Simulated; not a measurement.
## YbIn$_{5}$Rh: single-point calculation

YbIn$_{5}$Rh (7 atoms in the cell), computed with DFT PBEsol, scalar-relativistic, plane waves, PAW, no spin polarisation.

The structure was built on a prototype by a generator; it need not be a known phase. Figures and captions count atoms from 1; the log counts them from 0 in places.

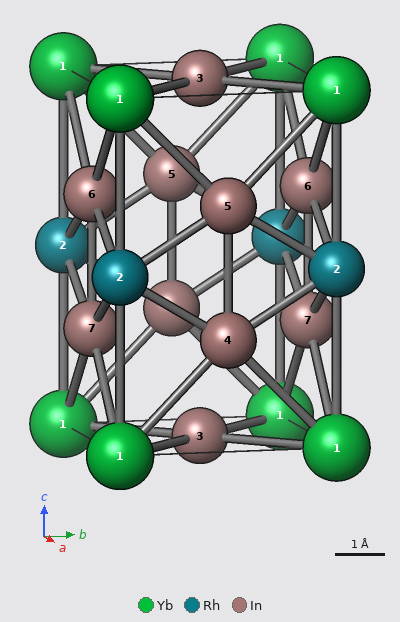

The input geometry (ball-and-stick view of the cell of the calculation, seen slightly off an axis; atoms are numbered from 1 in the order of the input). An atom can appear more than once, as a periodic image.

### Input
```yaml
crystal:
  lattice:
    - [4.61460407, 0.0, 0.0]
    - [0.0, 4.61460407, 0.0]
    - [0.0, 0.0, 7.45334791]
  atoms:
    - { symbol: Yb, position: [0.0, 0.0, 0.0] }
    - { symbol: Rh, position: [0.0, 0.0, 0.5] }
    - { symbol: In, position: [0.5, 0.5, 0.0] }
    - { symbol: In, position: [0.0, 0.5, 0.312] }
    - { symbol: In, position: [0.0, 0.5, 0.688] }
    - { symbol: In, position: [0.5, 0.0, 0.688] }
    - { symbol: In, position: [0.5, 0.0, 0.312] }
basis:
  ecutwfc: 420
kpoints:
  mp_grid: { grid: [4, 4, 4] }
hamiltonian:
  xc: pbesol
scf:
  occupations: { method: gaussian, width: 0.1 }
output:
  forces: true
  stress: true
  eigenvalues: true
```

Command:
```bash
dft run input.yaml --threads 8 --pin off --max-ram 14336MiB --backend cpu --events-out ev --progress --plain --runs-dir out
```

### The program's output
```
Engine: dft, x86_64-unknown-linux-gnu
Pseudopotentials: kind: paw
Pseudopotential: Yb, paw, valence charge 24, recommended cutoff 420 eV (normal), Yb.paw
Pseudopotential: Rh, paw, valence charge 17, recommended cutoff 420 eV (normal), Rh.paw
Pseudopotential: In, paw, valence charge 13, recommended cutoff 420 eV (normal), In.paw
Functional definition: PBEsol
  exchange = pbesol_x
  correlation = pbesol_c
Crystal: 7 atoms, lattice volume = 158.716 Å³
Basis set: ecut = 420 eV, 3113 PW (Γ), exchange–correlation on 64×64×100 points (8 copies of the dense FFT grid, shifted against one another)
Bands: 64, of which v1, the nominal top of the filled ones, is band 53 counted from 1 (52 counted from 0)
Symmetry: 16 space group operations
Space group: P4/mmm (ITA 123), of the structure as read, at distance tolerance 5.4e-5 Å
k-points: 18 of 64
Non-local potential: Yb, projectors of the file, l = 0: 3, l = 1: 2, l = 2: 2, l = 3: 3
Non-local potential: Rh, projectors of the file, l = 0: 3, l = 1: 2, l = 2: 2, l = 3: 1
Non-local potential: In, projectors of the file, l = 0: 2, l = 1: 2, l = 2: 2, l = 3: 2
PAW form: soft (Blöchl's): semilocal exchange-correlation on the pseudo side does not see the compensation charge
PAW frozen core: Yb, regenerated for the run's functional, and the local potential with it (the file was generated under x = pbe(κ = 0.804, μ = 0.2195149727645171), c = pbe(β = 0.06672455060314922))
PAW frozen core: Rh, regenerated for the run's functional, and the local potential with it (the file was generated under x = pbe(κ = 0.804, μ = 0.2195149727645171), c = pbe(β = 0.06672455060314922))
PAW frozen core: In, regenerated for the run's functional, and the local potential with it (the file was generated under x = pbe(κ = 0.804, μ = 0.2195149727645171), c = pbe(β = 0.06672455060314922))
PAW one-centre angular grid: Yb, 590 points (default); XC on 64 Gauss nodes
PAW one-centre angular grid: Rh, 590 points (default); XC on 64 Gauss nodes
PAW one-centre angular grid: In, 590 points (default); XC on 64 Gauss nodes
Initial density: superposition of atomic densities (neutral atoms: chi_scale 0, normalization atom), corrected by the library's trained network
Initial wavefunctions: pseudopotential atomic-orbital guess
Functional: x = pbesol(κ = 0.804, μ = 0.12345679012345678), c = pbesol(β = 0.046)
SCF iter   1: F=—  HF=-47645.060595 eV  |F-HF|=—  |Δ(HF+E_count)|=         —  Δρ=9.24e-3  dr2=2.53e-1  ethr=1.77e-3  ⟨swp⟩=6.8  Hψ=4554  notcnv=0  defer=4
preconditioner: auto → Kerker (q_TF=auto, 2.551 Å⁻¹)  [metal: Δε(μ)=0.008 eV  Ē_g=13.115 eV  σ=0.100 eV  W_gap=0.05  n_scr=38 (ndim 8)  ℏωp=28.9 eV  f_vac=0.009  D(μ)=2.52/eV (n_scr^D=16)]
SCF iter   2: F=—  HF=-47645.037654 eV  |F-HF|=—  |Δ(HF+E_count)|=   2.29e-2  Δρ=3.87e-3  dr2=5.95e-2  ethr=2.38e-4  ⟨swp⟩=1.9  Hψ=1582  notcnv=0  defer=9
SCF iter   3: F=—  HF=-47645.030921 eV  |F-HF|=—  |Δ(HF+E_count)|=   6.73e-3  Δρ=7.03e-4  dr2=3.59e-3  ethr=5.61e-5  ⟨swp⟩=2.1  Hψ=1550  notcnv=0  defer=9
SCF iter   4: F=—  HF=-47645.030374 eV  |F-HF|=—  |Δ(HF+E_count)|=   5.47e-4  Δρ=3.08e-4  dr2=2.95e-4  ethr=3.38e-6  ⟨swp⟩=2.0  Hψ=1571  notcnv=0  defer=9
SCF iter   5: F=—  HF=-47645.030339 eV  |F-HF|=—  |Δ(HF+E_count)|=   3.44e-5  Δρ=8.47e-5  dr2=2.14e-5  ethr=2.78e-7  ⟨swp⟩=2.2  Hψ=1824  notcnv=0  defer=9
SCF iter   6: F=—  HF=-47645.030331 eV  |F-HF|=—  |Δ(HF+E_count)|=   8.90e-6  Δρ=3.41e-5  dr2=3.98e-6  ethr=2.01e-8  ⟨swp⟩=2.1  Hψ=1935  notcnv=0  defer=9
SCF iter   7: F=—  HF=-47645.030331 eV  |F-HF|=—  |Δ(HF+E_count)|=   8.40e-8  Δρ=1.30e-5  dr2=7.90e-7  ethr=3.76e-9  ⟨swp⟩=2.0  Hψ=2036  notcnv=0  defer=9
SCF iter   8: F=—  HF=-47645.030331 eV  |F-HF|=—  |Δ(HF+E_count)|=   9.41e-8  Δρ=1.12e-5  dr2=5.29e-7  ethr=7.46e-10  ⟨swp⟩=2.0  Hψ=2027  notcnv=0  defer=9
SCF iter   9: F=—  HF=-47645.030331 eV  |F-HF|=—  |Δ(HF+E_count)|=   2.61e-8  Δρ=3.75e-6  dr2=7.07e-8  ethr=9.43e-11  ⟨swp⟩=9.8  Hψ=6292  notcnv=0
SCF iter  10: F=-47645.030330 eV  HF=-47645.030330 eV  |F-HF|=1.12e-8  |Δ(HF+E_count)|=   1.42e-8  Δρ=1.88e-6  dr2=1.64e-8  ethr=6.67e-11  ⟨swp⟩=4.8  Hψ=4205  notcnv=0
SCF 1 converged in 10 iterations: F = -47645.030330 eV  dr2 = 1.64e-8
  greatest PAW one-centre occupation: 1.000 electrons in one spin orbital (limit 2), on the Rh atom at site 1 (counted from 0), in its partial waves of l = 0
```

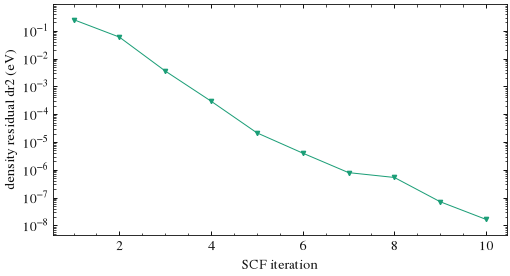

Convergence of the self-consistent field: density residual dr2 against the SCF iteration. The residual falls at every step.

```
SCF converged after 10 iterations
Free energy (F): -47645.030330 eV
Harris-Foulkes:  -47645.030330 eV  (|F-HF|=1.12e-8)
Internal energy: -47645.017231 eV  (E = F + TS)
E sigma→0 (E₀):  -47645.023781 eV
Entropy (-TS):   -0.013099 eV (-1.871 meV/atom)
Fermi energy:    12.838478 eV
--- Per-component energies (eV) ---
  E_band       = -141.529561
  E_kinetic    = 2155.426883
  E_local      = -13658.667229  (includes V_loc(G=0)·N_el)
  E_nonlocal   = 2744.162976
  E_hartree    = 5633.538290
  E_xc         = -1456.771906
  E_vxc        = -988.886830  (∫ρ·V_xc dr)
  E_paw        = -31174.157838  (= ΣΔE_a)
  E_vpaw       = -1660.643219  (= ΣTr[D̂ρ^β])
  E_aug_tail   = 0.000948  (compensation charges beyond the density's cutoff)
  E_ewald      = -11891.134261
  E_core_change = 2.584906  (= ΣΔE_core)
  E_smearing   = -0.013099  (= −TS)
  E_closure    = 0.000000  (closes the sum)
  Σ components = -47645.030330   (vs F -47645.030330, Δ=0.00e0)
--- Forces (eV/Å), atoms counted from 1 ---
  atom   1  Yb    -0.00000000    -0.00000000    -0.00000000
  atom   2  Rh     0.00000000     0.00000000     0.00000000
  atom   3  In    -0.00000000    -0.00000000    -0.00000000
  atom   4  In    -0.00000000     0.00000000    -1.04808535
  atom   5  In     0.00000000     0.00000000     1.04808535
  atom   6  In     0.00000000     0.00000000     1.04808535
  atom   7  In    -0.00000000     0.00000000    -1.04808535
  max |Σ_I F_I| component: 2.22e-16 eV/Å
--- Stress (GPa, compression-positive) ---
       -0.814741       0.000000      -0.000000
        0.000000      -0.814741      -0.000000
       -0.000000      -0.000000       1.184789
  P = ⅓ Tr σ = -0.1482 GPa (-1.482 kbar)
--- Band table (eV; the first three rows and the last of 18) ---
  k-point 0: bands = ["-65.2826", "-38.6575", "-33.2831", "-33.2831", "-33.1980", "-11.0127", "-10.9999", "-10.9999", "-2.0891", "-1.9551", "-1.9378", "-1.8760", "-1.8732", "-1.8504", "-1.8504", "-1.7719", "-1.7333", "-1.7333", "-1.6898", "-1.6898", "-1.5497", "-1.5316", "-1.5047", "-1.5047", "-1.4923", "-1.4901", "-1.4536", "-1.4221", "-1.3301", "-1.3098", "-1.2994", "-1.2994", "-1.2575", "3.2292", "6.1857", "6.5396", "7.7130", "9.6177", "9.6177", "10.3057", "10.7107", "11.0590", "11.0590", "11.6388", "11.9239", "12.2825", "12.2825", "12.3356", "12.3393", "12.4005", "12.4005", "12.8060", "14.1095", "14.1095", "14.2132", "14.7235", "14.8225", "15.1749", "15.1749", "16.1137", "16.2251", "17.3072", "17.3103", "17.9210"]
  k-point 1: bands = ["-65.2826", "-38.6575", "-33.2831", "-33.2831", "-33.1980", "-11.0129", "-10.9999", "-10.9999", "-2.0770", "-1.9504", "-1.9203", "-1.8948", "-1.8948", "-1.8816", "-1.8630", "-1.7906", "-1.7127", "-1.7127", "-1.6450", "-1.6450", "-1.5641", "-1.5480", "-1.4941", "-1.4941", "-1.4932", "-1.4914", "-1.4663", "-1.4231", "-1.3316", "-1.3316", "-1.3301", "-1.3098", "-1.2303", "3.4012", "5.0807", "7.7252", "7.9385", "9.6237", "9.6237", "10.2434", "10.7107", "11.1434", "11.1434", "11.2052", "12.1346", "12.2328", "12.2663", "12.2663", "12.3393", "12.3828", "12.3828", "12.8774", "13.0966", "13.5799", "13.5799", "14.9077", "15.2176", "15.9612", "15.9612", "16.2233", "16.5373", "17.3071", "17.4038", "17.4038"]
  k-point 2: bands = ["-65.2826", "-38.6575", "-33.2831", "-33.2831", "-33.1979", "-11.0132", "-10.9999", "-10.9999", "-2.0639", "-1.9447", "-1.9226", "-1.9226", "-1.9005", "-1.8882", "-1.8412", "-1.8222", "-1.7138", "-1.7138", "-1.5909", "-1.5909", "-1.5862", "-1.5426", "-1.5185", "-1.4904", "-1.4866", "-1.4696", "-1.4696", "-1.4028", "-1.3816", "-1.3816", "-1.3301", "-1.3098", "-1.2104", "3.7205", "4.3918", "7.7377", "9.4206", "9.6251", "9.6298", "9.6298", "10.7107", "10.9713", "11.2466", "11.2466", "11.6338", "12.1820", "12.2280", "12.2280", "12.3394", "12.3635", "12.3635", "12.4898", "13.2662", "13.2662", "13.3112", "14.9205", "16.1206", "16.2216", "16.4498", "16.4498", "16.4531", "16.6032", "17.3281", "17.7960"]
  k-point 17: bands = ["-65.2825", "-38.6571", "-33.2838", "-33.2838", "-33.1971", "-11.0195", "-11.0195", "-11.0089", "-2.0063", "-2.0063", "-1.9145", "-1.9001", "-1.7382", "-1.7281", "-1.7281", "-1.6881", "-1.6881", "-1.6760", "-1.6596", "-1.6520", "-1.6493", "-1.6493", "-1.6320", "-1.6320", "-1.5781", "-1.4501", "-1.4455", "-1.4444", "-1.4058", "-1.4058", "-1.3186", "-1.2935", "-1.2935", "6.7893", "6.7893", "7.2311", "7.7131", "7.7131", "8.4382", "8.5637", "9.9118", "10.3592", "10.8282", "10.9334", "10.9334", "11.5667", "12.3208", "12.3208", "12.3303", "12.3387", "12.3387", "12.3448", "12.3448", "12.3828", "12.3837", "13.6461", "15.5119", "15.5119", "15.7655", "16.0973", "17.0632", "18.4350", "18.6186", "18.8953"]
```

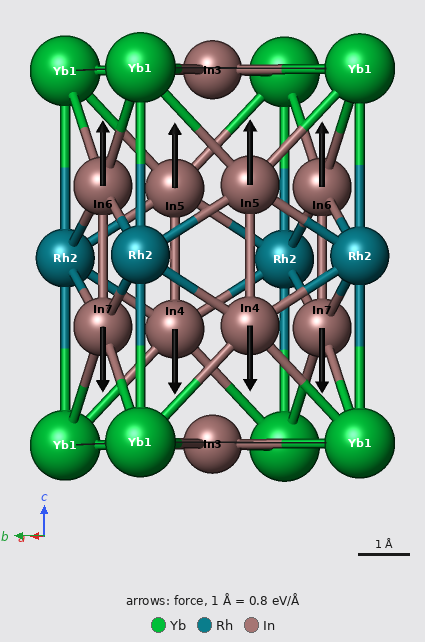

Forces on the atoms as black arrows (ball-and-stick view of the cell of the calculation, seen at an oblique angle; atoms are numbered from 1 in the order of the input). The largest act on In4, In5, In6, In7 (1.05 eV/Å). The geometry is not a stationary point of this energy.

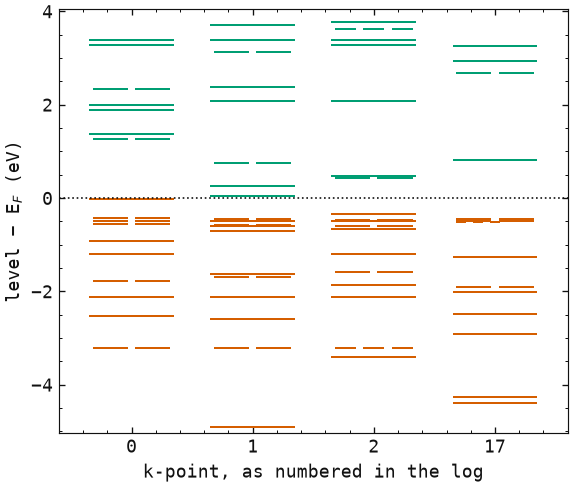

Kohn–Sham levels near the Fermi level (dotted) at the few k-points that the log prints; levels within 0.02 eV of each other stand side by side. The system is metallic on the full mesh.

### Key numbers

```tsv
quantity	value
outcome	converged
space group (tolerance 0.01 Å)	P4/mmm (123)
electrons treated	106
free energy	−47645.0303 eV
Fermi energy	12.838 eV
gap on the k-point mesh	none (metallic)
pressure	−0.15 GPa
largest force (length of the vector)	1.048 eV/Å
hardware	8 threads of Intel Xeon @ 2.50GHz (Skylake/Cascade Lake), 32 GiB of memory available, shared host
wall time	2.9 s (CPU time 18 s)
peak memory	0.9 GiB
```
